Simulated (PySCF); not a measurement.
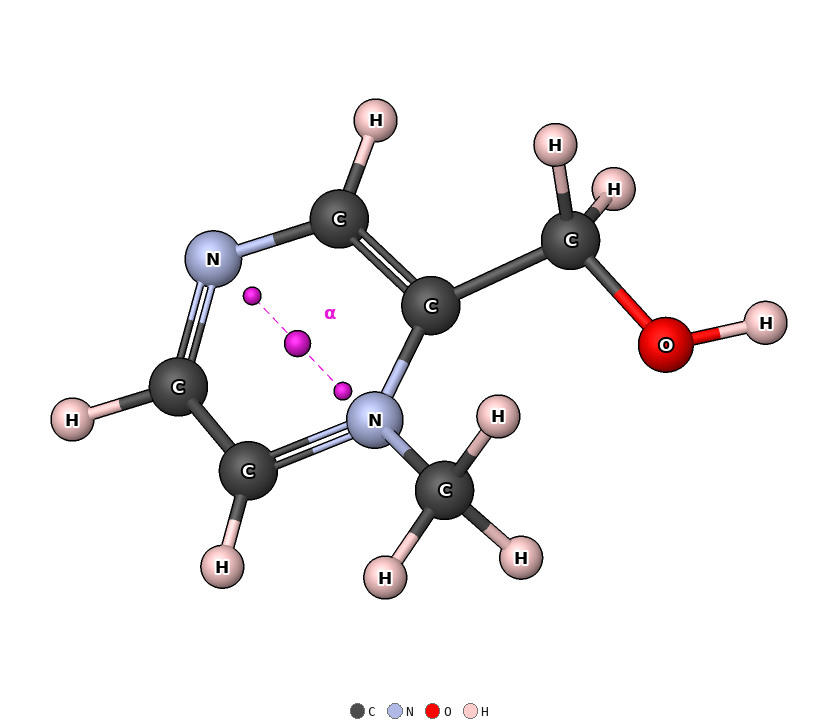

The small points mark where nucleus-independent chemical shifts (NICS) were computed: at the centre of each lettered ring and 1 Å above and below it. The species has charge +1 and is a spin singlet. Geometry: a frame of a GFN2-xTB molecular-dynamics simulation, not a minimum. Properties computed with GIAO PBE0/pcSseg-1 NMR shielding, non-relativistic, gas phase (PySCF 2.14.0).

Give NICS(0), NICS(1) and the out-of-plane component NICS(1)zz for each ring (means of the two sides).

| ring | members | NICS(0) | NICS(1) | NICS(1)zz |
| --- | --- | --- | --- | --- |
| α | C4N2 | −6.3 | −10.3 | −25.6 |

Values in ppm.

Question: What do the values say about the ring currents?

Answer: Ring α: diatropic, as in an aromatic ring. NICS is one index among several.

Time and hardware: the PBE0/pcSseg-1 NMR shielding run behind this (18 atoms in its input) took 27 s of wall time on one thread of Arm Neoverse V1, with a peak memory of 0.93 GiB. The host was shared with other jobs, which can slow a run.
